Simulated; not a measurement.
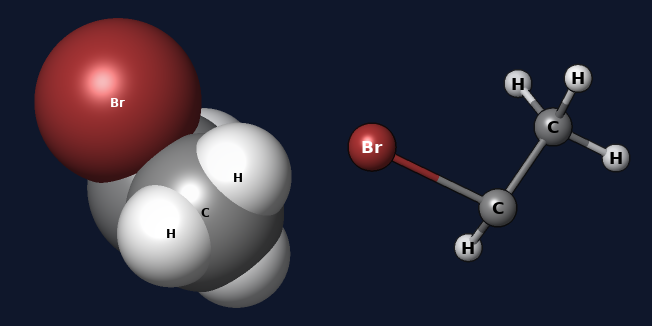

The picture comes from a calculation with the program.

Both panels show the same species.

Charge −1, singlet.

Identify the structure.

The species is C2H4Br(-). As SMILES it reads `C[CH-]Br`. It has no ring. Among its groups: C–Br bond. The point group is C1. Coordination: 1 C tetrahedral; 1 C trigonal pyramidal.

Time and hardware: the PBE0-D4/def2-TZVPD relaxation behind this (7 atoms in its input) took 40 s of wall time on 2 threads of Arm Neoverse V1. The host was shared with other jobs. The program was a development build.
